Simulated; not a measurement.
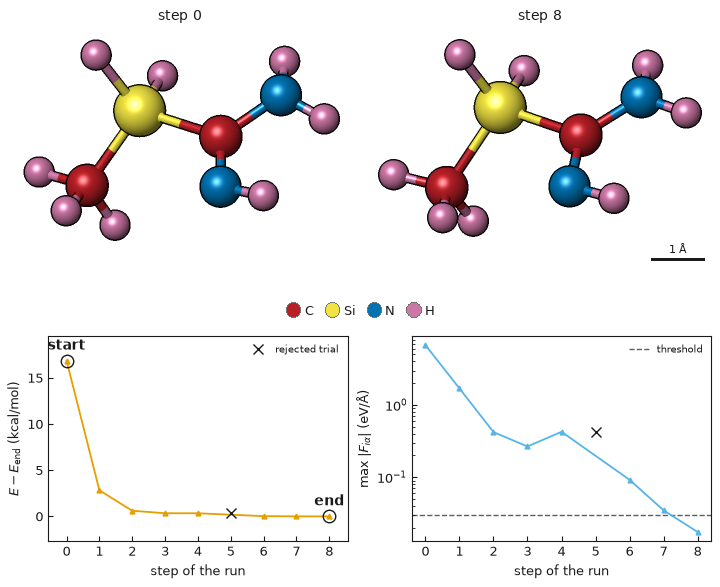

First and last geometry of a relaxation of C2H8N2Si (coarse preliminary run), with the history of the run. A ball-and-stick model, seen at a tilt.

The start comes from a force field.

The calculation used RKS PBE-D4/def2-SVP.

Input
```yaml
crystal:
  periodic: [false, false, false]
  atoms:
    - {symbol: C, position_ang: [-1.598200, 1.280100, 0.143700]}
    - {symbol: Si, position_ang: [0.044100, 0.763900, 0.620500]}
    - {symbol: C, position_ang: [0.477900, -0.936700, -0.147600]}
    - {symbol: N, position_ang: [-0.377500, -1.744100, -0.401900]}
    - {symbol: N, position_ang: [1.821800, -1.244200, -0.390900]}
    - {symbol: H, position_ang: [-1.869500, 2.328800, 0.545000]}
    - {symbol: H, position_ang: [-1.715000, 1.392600, -0.952400]}
    - {symbol: H, position_ang: [-2.373100, 0.648500, 0.487200]}
    - {symbol: H, position_ang: [0.174200, 0.749900, 2.147300]}
    - {symbol: H, position_ang: [1.055200, 1.764400, 0.173000]}
    - {symbol: H, position_ang: [-0.082900, -2.630500, -0.745100]}
    - {symbol: H, position_ang: [2.499000, -0.458200, -0.409900]}
    - {symbol: H, position_ang: [1.964400, -1.949300, -1.054000]}
basis:
  gaussian: {orbitals: def2-SVP}
hamiltonian: {xc: pbe, dispersion: d4}
relax: {f_tol: 0.03, max_steps: 200}
```

Run as
```bash
dft run in.yaml --threads 4 --pin off --events-out ev --progress --plain --max-ram 10444MiB
```

### Did the run converge, and what did it change?

It converged. H8 moves most after the best rigid fit: 0.35 Å. Largest moves by element: H 0.35 Å, N 0.22 Å, Si 0.08 Å, C 0.06 Å. Among the contacts that change: C1–Si2 1.786 → 1.879 Å, C3–N4 1.203 → 1.295 Å, C1–H8 1.057 → 1.109 Å, C1–H6 1.155 → 1.108 Å. Bond angles that change, for instance: N4–C3–N5 119.9° → 127.6°, Si2–C3–N4 121.3° → 114.0°, Si2–C1–H8 114.5° → 107.2°. After 7 accepted moves (8 points after the start) the energy has fallen by 16.9 kcal/mol. Largest force component: 6.7 eV/Å at the start, 0.017 eV/Å at the end. The line search rejected the trial step at point 5 of the run, counted from 0.

```json
{"step": "0", "E − E(0), kcal/mol": "0.00", "largest force component, eV/Å": "6.7437", "note": ""}
{"step": "1", "E − E(0), kcal/mol": "-14.04", "largest force component, eV/Å": "1.6971", "note": ""}
{"step": "2", "E − E(0), kcal/mol": "-16.26", "largest force component, eV/Å": "0.4221", "note": ""}
{"step": "3", "E − E(0), kcal/mol": "-16.53", "largest force component, eV/Å": "0.2663", "note": ""}
{"step": "4", "E − E(0), kcal/mol": "-16.53", "largest force component, eV/Å": "0.4255", "note": ""}
{"step": "5", "E − E(0), kcal/mol": "-16.45", "largest force component, eV/Å": "0.4241", "note": "rejected"}
{"step": "6", "E − E(0), kcal/mol": "-16.84", "largest force component, eV/Å": "0.0921", "note": ""}
{"step": "7", "E − E(0), kcal/mol": "-16.86", "largest force component, eV/Å": "0.0348", "note": ""}
{"step": "8", "E − E(0), kcal/mol": "-16.87", "largest force component, eV/Å": "0.0175", "note": ""}
```

Time and hardware: the run behind this (13 atoms in its input) needed 13 s of wall time on 4 threads of Arm Neoverse V1. The host was shared, and the program was a development build.
